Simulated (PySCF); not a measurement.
**Excited-state calculation, with input and output: C₆H₉NO**

- system: C₆H₉NO, SMILES N#CC1CCOCC1
- method: TDDFT PBE0/def2-SVP, vertical, gas phase, core orbitals frozen in the response (PySCF 2.14.0)

The geometry comes from this level: GFN2-xTB. It belongs to a series of runs on one base structure; here: PBE0/def2-SVP; 3 states.

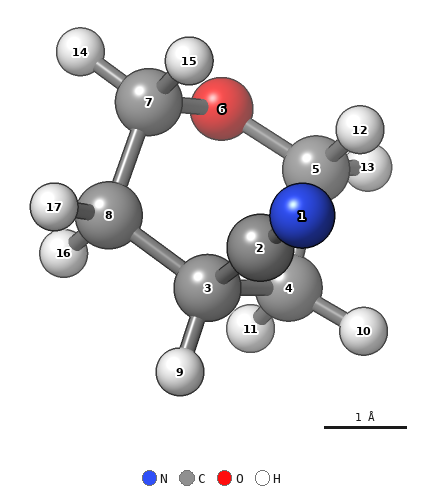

Fig. 1: The structure as given in the input (ball-and-stick view, seen at a tilt; atoms are numbered from 1 in the order of the input).

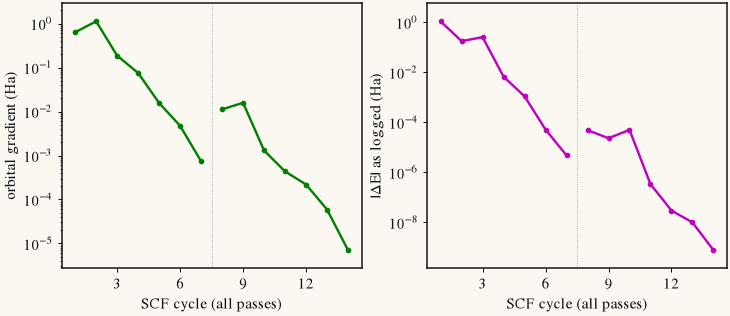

Fig. 2: Convergence of the self-consistent field: orbital gradient and size of the energy change against the SCF cycle. The dotted line marks the change from a coarse to the final integration grid. The first 7 cycles use a coarse grid, the final grid takes over at cycle 8, and the field converges after 14 cycles in all.

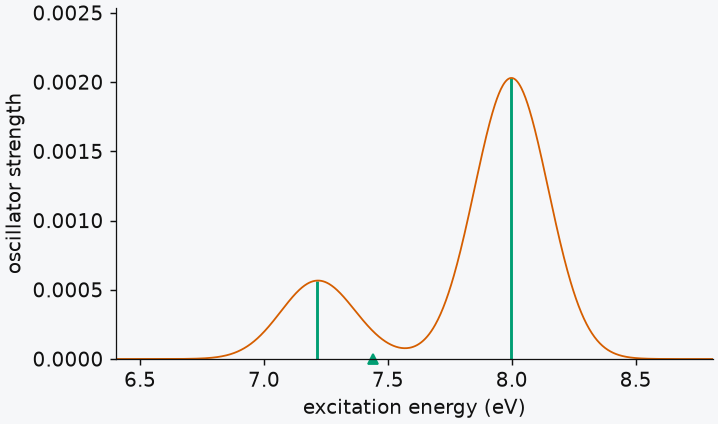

Fig. 3: Computed excitations as sticks (degenerate states added up, dark ones marked on the axis), with a Gaussian envelope of 0.35 eV full width at half maximum, scaled to the tallest. Of the 3 states the lowest lies at 7.22 eV (f = 0.001); the strongest line is at 8.00 eV, or 155 nm (f = 0.002).

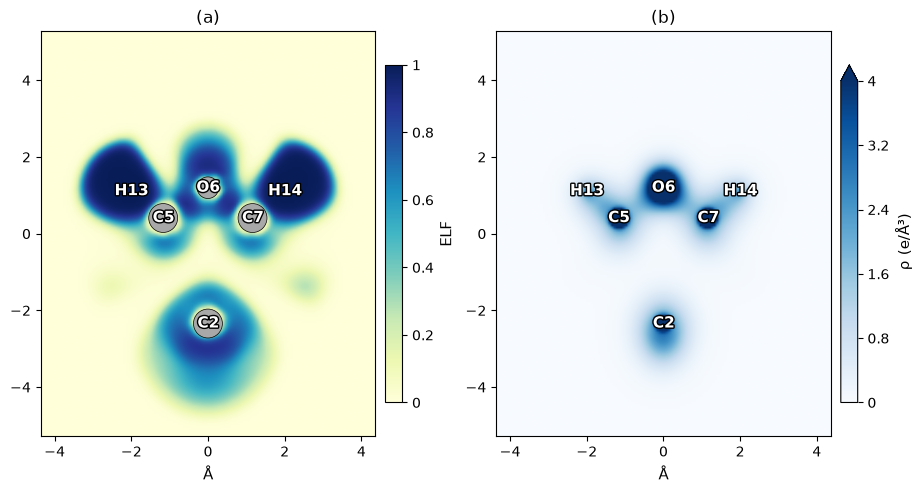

Fig. 4: (a) ELF; (b) total electron density on the plane of atoms O6, C5 and H13. Grey discs, where drawn, cover atomic cores. Atoms in the plane: C, O and H.

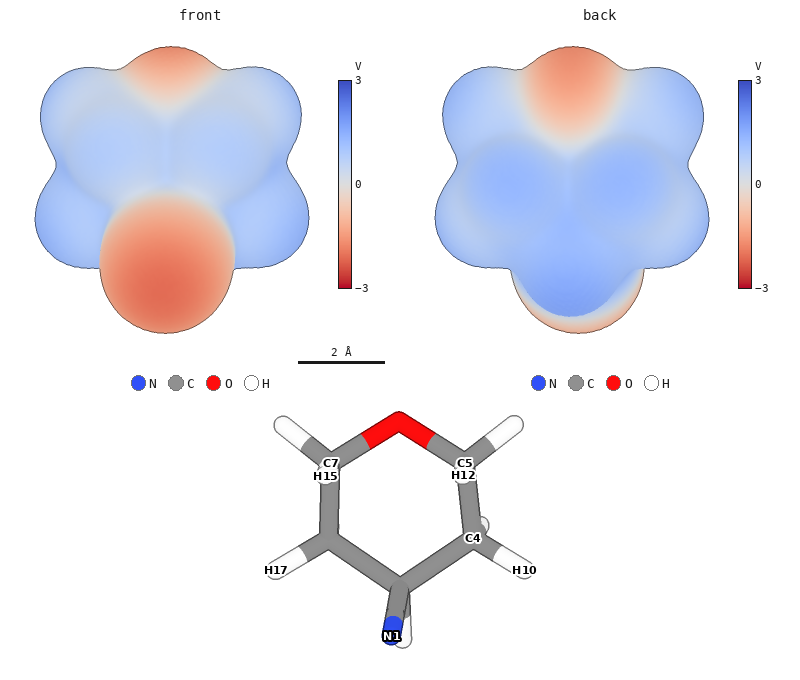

Fig. 5: The molecular electrostatic potential painted on the density surface at 0.004 e/bohr³, seen face on and from behind; red is negative and blue positive. The bare structure is drawn below in the same view. Its dipole moment is 3.06 D.

These pictures come from the run below.

**Input**
```
{"job": {"kind": "uv", "xc": "PBE0", "basis": "def2-SVP", "nstates": 3, "ntriplets": 2, "tda": false}, "charge": 0, "multiplicity": 1}
N     -1.119426    -1.743852     2.039726
C     -0.907300    -1.369410     0.980520
C     -0.638147    -0.892864    -0.357161
C      0.875790    -0.893957    -0.624713
C      1.550481     0.172687     0.241390
O      1.009643     1.452839     0.012052
C     -0.361472     1.502067     0.330532
C     -1.179988     0.535579    -0.528804
H     -1.143591    -1.571522    -1.055789
H      1.306255    -1.872129    -0.404354
H      1.046675    -0.663498    -1.678172
H      1.442846    -0.096762     1.304401
H      2.612628     0.249530     0.000195
H     -0.672113     2.533545     0.152720
H     -0.509561     1.261720     1.395669
H     -1.088949     0.821629    -1.578582
H     -2.230769     0.586429    -0.239541
```

The first line tells a small driver script what to run in PySCF; the rest is the geometry in Å.

Launched with:
```bash
OMP_NUM_THREADS=1 python <driver script> task.json out
```

**Output**
```
coarse grid: 14248 points
cycle   1  E = -363.1729903978  dE =  1.102e+00  |g| = 6.340e-01  |ddm| = 4.407e+00
cycle   2  E = -362.9953245041  dE =  1.777e-01  |g| = 1.124e+00  |ddm| = 2.092e+00
cycle   3  E = -363.2524035660  dE = -2.571e-01  |g| = 1.864e-01  |ddm| = 1.357e+00
cycle   4  E = -363.2591584936  dE = -6.755e-03  |g| = 7.524e-02  |ddm| = 2.091e-01
cycle   5  E = -363.2602677475  dE = -1.109e-03  |g| = 1.562e-02  |ddm| = 7.760e-02
cycle   6  E = -363.2603195529  dE = -5.181e-05  |g| = 4.728e-03  |ddm| = 2.258e-02
cycle   7  E = -363.2603243571  dE = -4.804e-06  |g| = 7.398e-04  |ddm| = 7.071e-03
final grid: 137800 points
cycle   8  E = -363.3185994678  dE = -4.912e-05  |g| = 1.122e-02  |ddm| = 5.556e-02
cycle   9  E = -363.3185761556  dE =  2.331e-05  |g| = 1.580e-02  |ddm| = 2.786e-02
cycle  10  E = -363.3186264673  dE = -5.031e-05  |g| = 1.301e-03  |ddm| = 1.817e-02
cycle  11  E = -363.3186268064  dE = -3.391e-07  |g| = 4.351e-04  |ddm| = 1.913e-03
cycle  12  E = -363.3186268362  dE = -2.986e-08  |g| = 2.190e-04  |ddm| = 4.892e-04
cycle  13  E = -363.3186268462  dE = -9.998e-09  |g| = 5.922e-05  |ddm| = 2.342e-04
cycle  14  E = -363.3186268470  dE = -7.756e-10  |g| = 7.041e-06  |ddm| = 8.861e-05
converged SCF energy = -363.3186268470

Static polarisability (au): isotropic 64.841, principal 59.094 64.412 71.018

Singlet excitations
state   eV       nm        f      main configurations
  1   7.2154    171.8   0.00056   H->L 0.99
  2   7.4385    166.7   0.00002   H->L+1 0.92
  3   7.9984    155.0   0.00203   H->L+2 0.93

Triplet excitations (Tamm-Dancoff, eV): 6.4570 6.9774
```

**Results in brief**

```csv
quantity,value
outcome,converged
total energy,−363.318627 hartree
HOMO,−7.49 eV
LUMO,0.85 eV
dipole moment,3.06 D
mean polarisability,64.84 a.u.
lowest singlet excitation,7.22 eV
hardware,"1 CPU thread, shared host"
wall time,15 s
peak memory,0.72 GiB
```

**Remarks**

Settings chosen away from the usual ones: PBE0/def2-SVP; 3 states.

Hardware used: one thread of AMD EPYC 9B45. The machine was shared with other jobs.
